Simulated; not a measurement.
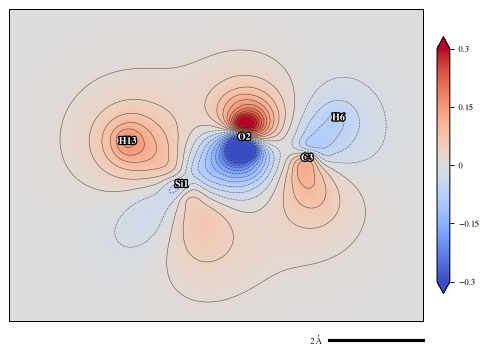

The picture shows: C2H8O2Si (Si(OMe)2H2). The HOMO−1 on the plane of atoms Si1, O2 and C3 (values in Å⁻³ᐟ²; the overall sign is arbitrary).

Geometry: PBE0-D4/def2-SVP.

Level of theory: RKS PBE0-D4/def2-TZVP.

```yaml
atoms:
  - { symbol: Si, position_ang: [-0.9686, 0.0015, -0.6895] }
  - { symbol: O, position_ang: [-0.9105, -0.7018, 0.8104] }
  - { symbol: C, position_ang: [-0.7657, 0.0036, 2.0126] }
  - { symbol: H, position_ang: [-1.4708, 0.8530, 2.0851] }
  - { symbol: H, position_ang: [0.2578, 0.4017, 2.1341] }
  - { symbol: H, position_ang: [-0.9693, -0.6784, 2.8527] }
  - { symbol: O, position_ang: [0.4691, 0.7023, -1.1246] }
  - { symbol: C, position_ang: [1.6512, -0.0049, -1.3822] }
  - { symbol: H, position_ang: [1.4869, -0.8553, -2.0705] }
  - { symbol: H, position_ang: [2.1022, -0.4018, -0.4550] }
  - { symbol: H, position_ang: [2.3783, 0.6755, -1.8519] }
  - { symbol: H, position_ang: [-1.9534, 1.1172, -0.7050] }
  - { symbol: H, position_ang: [-1.3073, -1.1126, -1.6163] }
```

**Describe this orbital and give its energy.**

By Hirshfeld shares it lies mainly on O2 (about 30 %), O7 (about 30 %), Si1 (about 10 %), C3 (about 5 %) and C8 (about 5 %). Its energy is −8.45 eV.

The PBE0-D4/def2-TZVP single point behind this (13 atoms in its input) took 14 s on 4 threads of Intel Xeon at 2.5 GHz. The command was `dft run in.yaml --threads 4 --pin off --events-out ev --progress --plain --max-ram 4787MiB`. The host was shared, so the time is rough. The program was a development build.
